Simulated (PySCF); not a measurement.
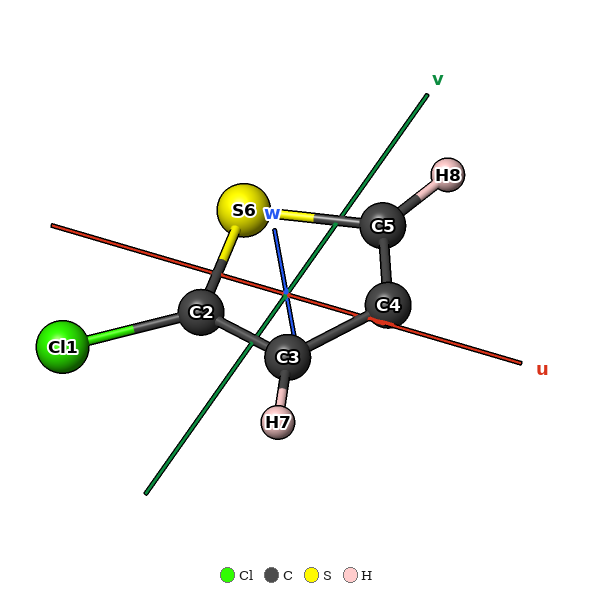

The lines u, v and w are the principal axes of the g tensor. The species is neutral and a spin doublet. Computed geometry: PBE0-D3(BJ)/def2-SVP optimisation. No frequency run is at hand to confirm it as a minimum. Level of theory: UKS B3LYP, IGLO-III on C Cl S, pcH-1 on H, non-relativistic, mean-field spin-orbit, GIAO (PySCF 2.14.0).

Question. Along which axis does g lie farthest from the free-electron value?

Answer. Along v (in the molecular plane, at 40° to the long direction Cl1···C5): the shift is −2797 ppm.

Give the principal values and shifts.

| axis | g | shift (ppm) |
| --- | --- | --- |
| u | 2.00226 | −56 |
| v | 1.99952 | −2797 |
| w | 2.00301 | 694 |

Timing: the PySCF run behind this (8 atoms in its input) needed 34 s on one thread (processor not recorded).
